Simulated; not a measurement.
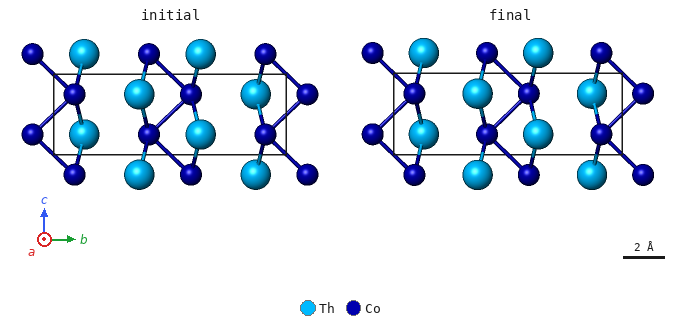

The structure of crystalline ThCo (built on the CrB type) (coarse preliminary run) before (left) and after (right) a relaxation, at one scale.

A ball-and-stick model of the conventional cell (2 times the calculation's cell), seen along the a axis. Lengths and directions refer to the drawn axes.

Case: volume 21.710 Å^3/atom.

All numbers below come from DFT PBE, scalar-relativistic, plane waves, PAW. Settings: plane-wave cutoff 420 eV; k-point mesh 6 × 6 × 6; occupations gaussian; smearing width 0.05 eV; collinear spin; cell relaxed at fixed volume; force threshold 0.04 eV/Å; at most 40 steps.

Q: Describe what moved and what it gained.

A: After 2 accepted moves (4 points after the start) the energy has fallen by 1.5 meV per atom. Largest force component: 0.052 eV/Å at the start, 0.036 eV/Å at the end. The pressure goes from −4.23 to −4.61 GPa. The line search rejected the trial step at point 2 of the run. At 1 point the geometry stayed and the basis and grid were re-selected for the new cell (energy shift of less than 0.05 meV per atom at most each time). The largest moves relative to the cell, 0.013 Å, are those of Co atoms. Largest moves by element: Co 0.013 Å, Th 0.007 Å. The drawn cell changes at constant volume: a 3.752 → 3.777 Å (+0.7 %), b 11.581 → 11.373 Å (−1.8 %), c 3.997 → 4.043 Å (+1.2 %). Some distances before and after: Co–Th 3.220 → 3.143 Å, Co–Th 2.783 → 2.806 Å, Co–Th 3.182 → 3.168 Å, Co–Co 2.889 → 2.897 Å. The space group stays Cmcm (No. 63). The program noted that the starting moments weren't kept.

Time and hardware: the PBE fixed-volume relaxation behind this (4 atoms in its input) took 26 s of wall time on 4 threads of Intel Xeon Platinum 8488C (Sapphire Rapids), with a peak memory of 0.73 GiB. Launch command: `dft run input.yaml --threads 4 --pin off --max-ram 8192MiB --backend cpu --events-out ev --progress --plain --runs-dir out`. The host was shared, and the program was a development build.
